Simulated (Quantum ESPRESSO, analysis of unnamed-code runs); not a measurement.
**SiC (F-43m):H_C (+1), modes by finite differences (Quantum ESPRESSO)**

Aim: the highest vibrational modes at H_C in SiC (F-43m), charge +1, from forces under small displacements. Model: a cell of 54 host atoms with 1 C taken out and 1 H put in.

Calculated with Quantum ESPRESSO 7.5; Quantum ESPRESSO plane-wave DFT, PBE, GBRV 1.5 PBE potentials; relaxation and finite-displacement force constants of a defect supercell.

## 1. Set-up

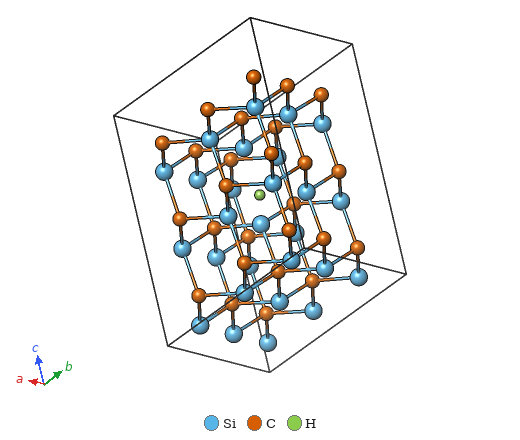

The starting structure, seen slightly off an axis (silicon blue, carbon orange, hydrogen green).

The cell holds 54 atoms: 27 Si, 26 C and 1 H. Cell: a = 9.288 Å, b = 9.288 Å, c = 9.288 Å, α = 60.0°, β = 60.0°, γ = 60.0°. It derives from SiC. Nearest the centre at fractional (0.417, 0.417, 0.417): H28 at 0.01 Å, Si33 at 1.87 Å, Si29 at 1.88 Å, Si27 at 1.89 Å, Si45 at 1.89 Å, C34 at 3.06 Å, C16 at 3.07 Å, C26 at 3.09 Å. The cell carries charge +1.

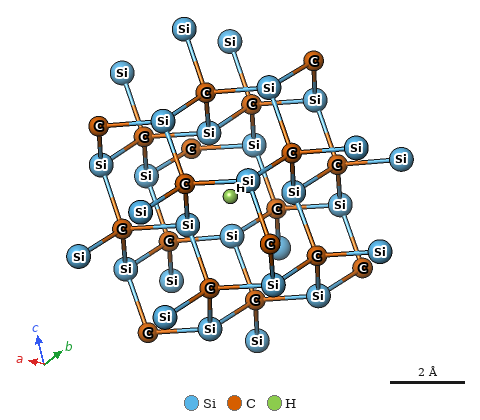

The atoms within 5 Å of the centre.

The host's cell was relaxed beforehand at this level; the supercell's shortest repeat is 9.3 Å, and it is sampled at the zone centre.

## 2. Relaxation

Harmonic modes want a structure without forces; the start is slightly displaced and has no symmetry.

Contents of pw.in:

```
&CONTROL
  calculation = 'relax'
  prefix = 'pwscf'
  outdir = './tmp'
  pseudo_dir = './pseudo'
  tprnfor = .true.
  disk_io = 'low'
  nstep = 90
  forc_conv_thr = 0.00047
  etot_conv_thr = 0.0001
/
&SYSTEM
  ibrav = 0
  nat = 54
  ntyp = 3
  ecutwfc = 45
  ecutrho = 360
  nbnd = 114
  occupations = 'smearing'
  smearing = 'fd'
  degauss = 0.00073499
  tot_charge = 1
  nosym = .true.
/
&ELECTRONS
  conv_thr = 5d-08
  electron_maxstep = 100
  mixing_beta = 0.5
/
&IONS
  ion_dynamics = 'bfgs'
/
ATOMIC_SPECIES
Si    28.0850 si_pbe_v1.uspp.F.UPF
C     12.0110 c_pbe_v1.2.uspp.F.UPF
H      1.0080 h_pbe_v1.4.uspp.F.UPF
CELL_PARAMETERS angstrom
   0.0000000000    6.5673021532    6.5673021532
   6.5673021532    0.0000000000    6.5673021532
   6.5673021532    6.5673021532    0.0000000000
ATOMIC_POSITIONS crystal
Si     0.0000266976   -0.0006528403    0.0006556500
C      0.0826986829    0.0817030205    0.0829294962
Si     0.0008997589   -0.0020239797    0.3354946836
C      0.0850089117    0.0824729002    0.4161099085
Si    -0.0012164060    0.0011495936    0.6657578437
C      0.0804815533    0.0851398993    0.7497815363
Si    -0.0014047435    0.3305314750   -0.0015406160
C      0.0824641511    0.4181554284    0.0813076134
Si    -0.0032666859    0.3308516320    0.3361730609
C      0.0840225444    0.4162362582    0.4158666774
Si     0.0000843536    0.3310140002    0.6654911041
C      0.0845463899    0.4136091663    0.7512100814
Si     0.0003806485    0.6649530498    0.0016393359
C      0.0836598919    0.7498191217    0.0832590796
Si     0.0030377993    0.6667324784    0.3304694416
C      0.0862179441    0.7473879990    0.4157449229
Si     0.0038876085    0.6645200920    0.6673480954
C      0.0854466380    0.7492038791    0.7480568936
Si     0.3342528605   -0.0010714556    0.0006402691
C      0.4167758585    0.0816808999    0.0865097888
Si     0.3327175807    0.0009064391    0.3328908715
C      0.4171368334    0.0824150465    0.4148733502
Si     0.3321032967   -0.0017929576    0.6705124396
C      0.4160375567    0.0794116710    0.7521066651
Si     0.3351867176    0.3343510252   -0.0020755918
C      0.4150847463    0.4174067439    0.0841678842
Si     0.3348701515    0.3308188879    0.3352763218
H      0.4172782180    0.4157792704    0.4168604439
Si     0.3322731898    0.3343671613    0.6651822330
C      0.4192508300    0.4155741855    0.7500793226
Si     0.3337360730    0.6654876503    0.0011238713
C      0.4161251845    0.7518739525    0.0838624826
Si     0.3332755118    0.6628685575    0.3341829869
C      0.4176156002    0.7469955932    0.4150222948
Si     0.3347596960    0.6633406125    0.6703674244
C      0.4181768311    0.7496158991    0.7489589870
Si     0.6674351771    0.0008359451   -0.0012388641
C      0.7481353476    0.0850171322    0.0828370258
Si     0.6657188661    0.0015412842    0.3318726458
C      0.7523100457    0.0814635276    0.4165768630
Si     0.6657542547    0.0006415020    0.6662291445
C      0.7514037484    0.0827583266    0.7460120684
Si     0.6680703014    0.3279415393    0.0005300555
C      0.7490598372    0.4193860786    0.0823423447
Si     0.6661885738    0.3366645356    0.3303012293
C      0.7479655706    0.4180754595    0.4185507948
Si     0.6669902029    0.3355190164    0.6641158406
C      0.7496555722    0.4151991715    0.7502275067
Si     0.6673580662    0.6688464674   -0.0036097786
C      0.7512942915    0.7487361424    0.0842452483
Si     0.6664468129    0.6656069286    0.3328070239
C      0.7492198307    0.7500951352    0.4165897104
Si     0.6692085624    0.6679027094    0.6622819002
C      0.7499479989    0.7508224689    0.7476444056
K_POINTS gamma
```

Launch:

```bash
$ OMP_NUM_THREADS=1 mpirun -n 4 pw.x -in pw.in > pw.out
```

What it wrote:

```text
[shortened: banners, details of potentials and solvers, and blank lines are left out]
     gamma-point specific algorithms are used
     bravais-lattice index     =            0
     lattice parameter (alat)  =      17.5510  a.u.
     unit-cell volume          =    3822.8529 (a.u.)^3
     number of atoms/cell      =           54
     number of atomic types    =            3
     number of electrons       =       212.00
     number of Kohn-Sham states=          114
     kinetic-energy cutoff     =      45.0000  Ry
     charge density cutoff     =     360.0000  Ry
     scf convergence threshold =      5.0E-08
     mixing beta               =       0.5000
     number of iterations used =            8  plain     mixing
     energy convergence thresh.=      1.0E-04
     force convergence thresh. =      4.7E-04
     Exchange-correlation=  SLA  PW   PBX  PBC
                           (   1   4   3   4   0   0   0)
     nstep                     =           90
     crystal axes: (cart. coord. in units of alat)
               a(1) = (   0.000000   0.707107   0.707107 )
               a(2) = (   0.707107   0.000000   0.707107 )
               a(3) = (   0.707107   0.707107   0.000000 )
     PseudoPot. # 1 for Si read from file:
     si_pbe_v1.uspp.F.UPF
     Pseudo is Ultrasoft + core correction, Zval =  4.0
[...]
PseudoPot. # 2 for C  read from file:
     c_pbe_v1.2.uspp.F.UPF
     Pseudo is Ultrasoft + core correction, Zval =  4.0
     PseudoPot. # 3 for H  read from file:
     h_pbe_v1.4.uspp.F.UPF
     Pseudo is Ultrasoft, Zval =  1.0
     atomic species   valence    mass     pseudopotential
     Si                4.00    28.08500     Si( 1.00)
     C                 4.00    12.01100     C ( 1.00)
     H                 1.00     1.00800     H ( 1.00)
     No symmetry found
     site n.     atom                  positions (alat units)
         1        Si     tau(   1) = (   0.0000020   0.0004825  -0.0004427  )
         2        C      tau(   2) = (   0.1164128   0.1171168   0.1162496  )
         3        Si     tau(   3) = (   0.2357994   0.2378668  -0.0007949  )
         4        C      tau(   4) = (   0.3525513   0.3543445   0.1184275  )
[...]
number of k points=     1  Fermi-Dirac smearing, width (Ry)=  0.0007
                       cart. coord. in units 2pi/alat
        k(    1) = (   0.0000000   0.0000000   0.0000000), wk =   2.0000000
     Dense  grid:   220112 G-vectors     FFT dimensions: ( 108, 108, 108)
     Smooth grid:    77959 G-vectors     FFT dimensions: (  75,  75,  75)
     starting charge     212.9808, renormalised to     212.0000
     Self-consistent Calculation
     iteration #  1     ecut=    45.00 Ry     beta= 0.50
     total energy              =    -556.00206090 Ry
     estimated scf accuracy    <      13.00870339 Ry
     iteration #  2     ecut=    45.00 Ry     beta= 0.50
     total energy              =    -558.76542243 Ry
     estimated scf accuracy    <       1.61348600 Ry
     iteration #  3     ecut=    45.00 Ry     beta= 0.50
     total energy              =    -559.08182857 Ry
     estimated scf accuracy    <       1.05817637 Ry
[...]
[... 726 further cycles ...]
[...]
estimated scf accuracy    <       0.00000006 Ry
     iteration #  5     ecut=    45.00 Ry     beta= 0.50
     total energy              =    -559.45106920 Ry
     estimated scf accuracy    <       0.00000001 Ry
     iteration #  6     ecut=    45.00 Ry     beta= 0.50
     total energy              =    -559.45106921 Ry
     estimated scf accuracy    <          5.7E-10 Ry
     iteration #  7     ecut=    45.00 Ry     beta= 0.50
     End of self-consistent calculation
          k = 0.0000 0.0000 0.0000 (  9790 PWs)   bands (ev):
    -6.0131  -4.1096  -4.0767  -4.0677  -3.9914  -3.9862  -3.9851  -3.9483
    -3.6929  -3.3594  -3.3361  -3.2837  -3.2825  -3.2748  -2.7976  -1.5656
    -1.5348  -1.4906  -1.4885  -1.4622  -1.4592  -1.4371  -1.4268  -1.3788
    -1.3670  -1.3604   0.9293   1.9546   2.2011   2.2080   2.2130   2.2140
[...]
the Fermi energy is     9.8599 ev
!    total energy              =    -559.45106921 Ry
     estimated scf accuracy    <          1.1E-10 Ry
     smearing contrib. (-TS)   =       0.00000000 Ry
     internal energy E=F+TS    =    -559.45106921 Ry
     The total energy is F=E-TS. E is the sum of the following terms:
     one-electron contribution =     133.87665916 Ry
     hartree contribution      =      67.84972654 Ry
     xc contribution           =    -215.29853829 Ry
     ewald contribution        =    -545.87891661 Ry
     convergence has been achieved in   7 iterations
     Forces acting on atoms (cartesian axes, Ry/au):
     atom    1 type  1   force =     0.00021993    0.00003104   -0.00013435
     atom    2 type  2   force =    -0.00023193   -0.00018200    0.00016916
     atom    3 type  1   force =     0.00033737   -0.00033257    0.00010856
     atom    4 type  2   force =    -0.00001952    0.00020436   -0.00002640
[...]
Total force =     0.003167     Total SCF correction =     0.000016
     Energy error            =      2.2E-05 Ry
     Gradient error          =      9.1E-04 Ry/Bohr
     number of scf cycles    =  81
     number of bfgs steps    =  80
     energy             old  =    -559.4510471303 Ry
     energy             new  =    -559.4510692059 Ry
     CASE: energy            _new < energy            _old
     new trust radius        =       0.0033529743 bohr
     new conv_thr            =       0.0000000005 Ry
ATOMIC_POSITIONS (crystal)
Si               0.0039236571        0.0030614437       -0.0046636372
C                0.0868027333        0.0859724788        0.0801192172
Si               0.0043505372        0.0034258431        0.3290188164
C                0.0867819555        0.0860264531        0.4129094313
[...]
Self-consistent Calculation
     iteration #  1     ecut=    45.00 Ry     beta= 0.50
     total energy              =    -559.45107970 Ry
     estimated scf accuracy    <       0.00000914 Ry
     iteration #  2     ecut=    45.00 Ry     beta= 0.50
     total energy              =    -559.45108091 Ry
     estimated scf accuracy    <       0.00000150 Ry
     iteration #  3     ecut=    45.00 Ry     beta= 0.50
     total energy              =    -559.45108125 Ry
     estimated scf accuracy    <       0.00000044 Ry
     iteration #  4     ecut=    45.00 Ry     beta= 0.50
     total energy              =    -559.45108133 Ry
     estimated scf accuracy    <       0.00000003 Ry
     iteration #  5     ecut=    45.00 Ry     beta= 0.50
     total energy              =    -559.45108133 Ry
     estimated scf accuracy    <          6.1E-09 Ry
     iteration #  6     ecut=    45.00 Ry     beta= 0.50
     End of self-consistent calculation
          k = 0.0000 0.0000 0.0000 (  9790 PWs)   bands (ev):
    -6.0131  -4.1094  -4.0769  -4.0680  -3.9914  -3.9866  -3.9842  -3.9485
    -3.6928  -3.3598  -3.3367  -3.2838  -3.2828  -3.2746  -2.7969  -1.5660
    -1.5349  -1.4904  -1.4891  -1.4615  -1.4586  -1.4376  -1.4271  -1.3783
    -1.3672  -1.3609   0.9293   1.9554   2.2011   2.2081   2.2135   2.2140
[...]
the Fermi energy is     9.8599 ev
!    total energy              =    -559.45108133 Ry
     estimated scf accuracy    <          5.0E-10 Ry
     smearing contrib. (-TS)   =       0.00000000 Ry
     internal energy E=F+TS    =    -559.45108133 Ry
     The total energy is F=E-TS. E is the sum of the following terms:
     one-electron contribution =     133.87416009 Ry
     hartree contribution      =      67.85088702 Ry
     xc contribution           =    -215.29872210 Ry
     ewald contribution        =    -545.87740634 Ry
     convergence has been achieved in   6 iterations
     Forces acting on atoms (cartesian axes, Ry/au):
     atom    1 type  1   force =     0.00014785    0.00006671   -0.00013244
     atom    2 type  2   force =    -0.00007472   -0.00008788    0.00016822
     atom    3 type  1   force =     0.00013688   -0.00033806    0.00027287
     atom    4 type  2   force =    -0.00020526   -0.00004822    0.00002243
[...]
Total force =     0.002199     Total SCF correction =     0.000036
     Energy error            =      1.2E-05 Ry
     Gradient error          =      4.7E-04 Ry/Bohr
     bfgs converged in  82 scf cycles and  81 bfgs steps
     (criteria: energy <  1.0E-04 Ry, force <  4.7E-04 Ry/Bohr)
     End of BFGS Geometry Optimization
     Final energy             =    -559.4510813321 Ry
Begin final coordinates
ATOMIC_POSITIONS (crystal)
Si               0.0039236571        0.0030614437       -0.0046636372
C                0.0868027333        0.0859724788        0.0801192172
Si               0.0043505372        0.0034258431        0.3290188164
C                0.0867819555        0.0860264531        0.4129094313
[...]
End final coordinates
   JOB DONE.
```

Run time: 20 min. Hardware: 4 MPI ranks of Arm Neoverse V2, shared host; peak memory 1.3 GiB.

Relaxation path (22 of 82):

```
step  energy less that of the first step (eV)
   0                                   0.0000
   4                                  -1.1424
   8                                  -1.3623
  12                                  -1.4680
  15                                  -1.5232
  19                                  -1.5770
  23                                  -1.7434
  27                                  -2.0300
  31                                  -2.4115
  35                                  -2.6713
  39                                  -2.7086
  42                                  -2.7162
  46                                  -2.7288
  50                                  -2.7697
  54                                  -2.8522
  58                                  -2.9745
  62                                  -3.0499
  66                                  -3.0746
  69                                  -3.0794
  73                                  -3.0867
  77                                  -3.0935
  81                                  -3.0951
```

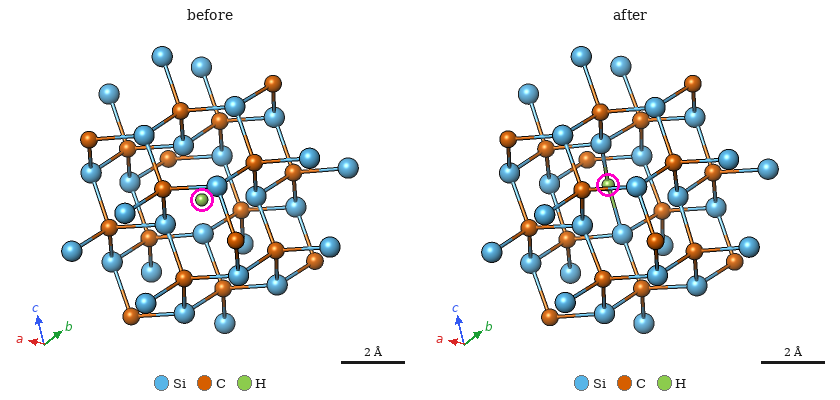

Before and after: the atoms that start within 5 Å of the centre. H28, which moves most, is ringed if it is among them.

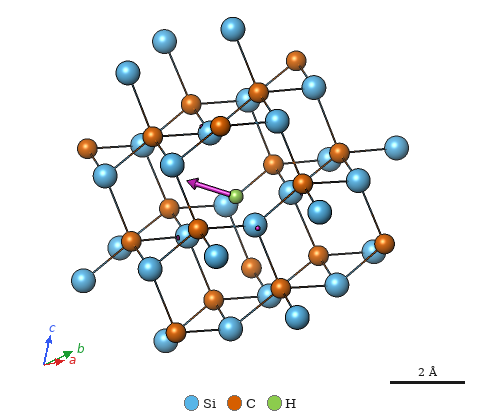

Displacements in the relaxation near the centre, scaled; the longest in the cell stands for 1.63 Å.

The atoms that moved most (Å):

```
atom      dx      dy      dz  length
 H28  -0.002  -0.004  -1.633   1.633
Si33   0.055  -0.046   0.096   0.120
Si27  -0.027  -0.047  -0.094   0.108
Si29   0.022   0.042  -0.097   0.108
Si45  -0.050   0.065   0.055   0.099
 C12   0.061  -0.029   0.041   0.079
 Si7   0.041   0.031   0.059   0.078
 C24  -0.006   0.046   0.058   0.074
```

From the first step to the last the energy fell by 3.095 eV, and the largest move was 1.63 Å (H28).

## 3. Displaced atoms

Forces at +u and −u give one row of force constants by a central difference; the threshold is tighter, since small differences of forces are read.

8 atoms, the light atom and those nearest to it (Si11, C12, C22, Si23, C24, Si27, H28 and Si29) are moved by ±0.015 Å along x, y and z, one at a time: 48 runs. The first:

Contents of pw.in:

```
&CONTROL
  calculation = 'scf'
  prefix = 'pwscf'
  outdir = './tmp'
  pseudo_dir = './pseudo'
  tprnfor = .true.
  disk_io = 'low'
/
&SYSTEM
  ibrav = 0
  nat = 54
  ntyp = 3
  ecutwfc = 45
  ecutrho = 360
  nbnd = 114
  occupations = 'smearing'
  smearing = 'fd'
  degauss = 0.00073499
  tot_charge = 1
  nosym = .true.
/
&ELECTRONS
  conv_thr = 1d-09
  electron_maxstep = 100
  mixing_beta = 0.5
  startingpot = 'file'
  startingwfc = 'file'
/
ATOMIC_SPECIES
Si    28.0850 si_pbe_v1.uspp.F.UPF
C     12.0110 c_pbe_v1.2.uspp.F.UPF
H      1.0080 h_pbe_v1.4.uspp.F.UPF
CELL_PARAMETERS angstrom
   0.0000000000    6.5673021532    6.5673021532
   6.5673021532    0.0000000000    6.5673021532
   6.5673021532    6.5673021532    0.0000000000
ATOMIC_POSITIONS crystal
Si     0.0039236571    0.0030614437   -0.0046636372
C      0.0868027333    0.0859724788    0.0801192172
[... 24 atom lines left out ...]
Si     0.3262127663    0.3251827312    0.3367775306
H      0.2927835316    0.2915926018    0.5407879763
Si     0.3264170257    0.3254524745    0.6773770214
C      0.4188485675    0.4178795525    0.7451734100
[... 2 atom lines left out ...]
Si     0.3328888002    0.6779312706    0.3275190100
[... 11 atom lines left out ...]
Si     0.6791203093    0.3320663039    0.3272609675
[... 8 atom lines left out ...]
C      0.7528598447    0.7520829311    0.7474274253
K_POINTS gamma
```

What it wrote:

```text
[shortened: banners, details of potentials and solvers, and blank lines are left out]
[banner, memory and clock lines left out]
     gamma-point specific algorithms are used
     bravais-lattice index     =            0
     lattice parameter (alat)  =      17.5510  a.u.
     unit-cell volume          =    3822.8529 (a.u.)^3
     number of atoms/cell      =           54
     number of atomic types    =            3
     number of electrons       =       212.00
     number of Kohn-Sham states=          114
     kinetic-energy cutoff     =      45.0000  Ry
     charge density cutoff     =     360.0000  Ry
     scf convergence threshold =      1.0E-09
     mixing beta               =       0.5000
     number of iterations used =            8  plain     mixing
     Exchange-correlation=  SLA  PW   PBX  PBC
                           (   1   4   3   4   0   0   0)
     crystal axes: (cart. coord. in units of alat)
               a(1) = (   0.000000   0.707107   0.707107 )
[...]
The initial density is read from file :
     ./tmp/pwscf.save/charge-density
     Self-consistent Calculation
     iteration #  1     ecut=    45.00 Ry     beta= 0.50
     total energy              =    -559.45009439 Ry
     estimated scf accuracy    <       0.00231940 Ry
     iteration #  2     ecut=    45.00 Ry     beta= 0.50
[...]
total energy              =    -559.45088255 Ry
     estimated scf accuracy    <          2.4E-09 Ry
     iteration #  9     ecut=    45.00 Ry     beta= 0.50
[...]
k = 0.0000 0.0000 0.0000 (  9790 PWs)   bands (ev):
    -6.0128  -4.1037  -4.0793  -4.0674  -3.9923  -3.9882  -3.9864  -3.9484
[...]
the Fermi energy is     9.8603 ev
!    total energy              =    -559.45088255 Ry
     estimated scf accuracy    <          5.9E-10 Ry
[...]
convergence has been achieved in   9 iterations
     Forces acting on atoms (cartesian axes, Ry/au):
     atom    1 type  1   force =    -0.00078773   -0.00005695    0.00007524
[...]
Total force =     0.016257     Total SCF correction =     0.000038
```

Elapsed: 15 s, on 4 MPI ranks; peak memory 1.1 GiB.

Force on H28 when it is itself moved (eV/Å):

```
move       Fx       Fy       Fz
  −x   0.1170   0.0447   0.0033
  +x  -0.1294  -0.0633   0.0027
  −y   0.0478   0.1139   0.0031
  +y  -0.0602  -0.1325   0.0029
  −z  -0.0059  -0.0092   0.0305
  +z  -0.0065  -0.0094  -0.0233
```

The 48 runs took 12 min together.

## 4. The modes

The force constants among the moved atoms are symmetrised, corrected on the diagonal by the sum over all atoms, weighted by the masses and diagonalised.

Frequencies (cm⁻¹): 272, 335, 344, 357, 370, 401, 436, 444, 454, 459, 485, 512, 691, 695, 702, 737, 744, 749, 774, 782, 802, 845, 1140, 1802.

The highest, neighbours within 1.3 cm⁻¹ together:

```
mode (cm⁻¹)  modes  mostly on  share
       1802      1        H28   0.98
       1140      1        H28   0.93
        845      1  3 C atoms   0.62
        802      1  3 C atoms   0.78
        782      1  3 C atoms   0.86
        774      1  3 C atoms   0.85
        749      1  3 C atoms   0.85
        744      1  2 C atoms   0.79
```

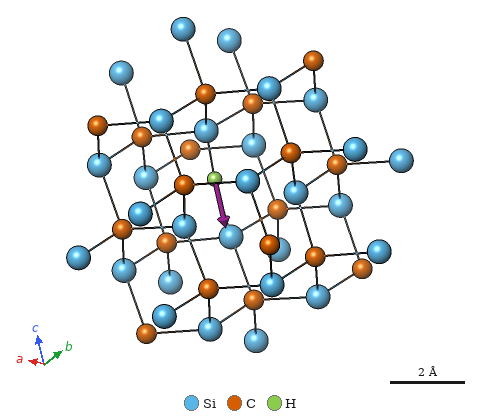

Displacements in the mode at 1802 cm⁻¹; arrows are exaggerated.

With one mass changed (modes that lie mostly on that atom and can be followed):

```
atom  new mass (u)  mode (cm⁻¹)  with the new mass (cm⁻¹)  old over new
 H28         2.014         1802                      1290         1.397
 H28         2.014         1140                       860         1.325
```

## 5. Outcome

```yaml
atoms_displaced: 8
highest_modes: 1802, 1140, 845, 802 cm⁻¹
highest_mode_lies_on: H28, share 0.98
```

In words: The highest mode lies at 1802 cm⁻¹, with a share of 0.98 on H28. In the relaxed cell the nearest neighbours of H28 are Si29 at 1.64 Å, Si27 at 1.64 Å and Si23 at 2.23 Å. A mass of 2.01 u on H28 moves the 1802 cm⁻¹ mode to 1290 cm⁻¹, a ratio of 1.397 against 1.414 for the atom alone on a fixed wall. The host's spectrum isn't part of this session; modes inside it are discrete here only because the other atoms are held. The runs told in this session's steps took 32 min of wall time together, on 4 MPI ranks. Limits: harmonic modes at zero temperature, one cell at the zone centre, and PBE's own bond lengths, which move frequencies by a few per cent; hydrogen in a bridge or a short hydrogen bond is strongly anharmonic, and modes on the outer displaced atoms depend on the cut.

[Logs are printed without paths, hosts, clocks, repeated set-up lines and the standing remarks that a program may print on its own settings, such as how far it seeks lower states.]

[Hosts, paths, dates, database ids (printed as entryN), source tags and the programs' standing remarks are cut or masked in the printed files.]
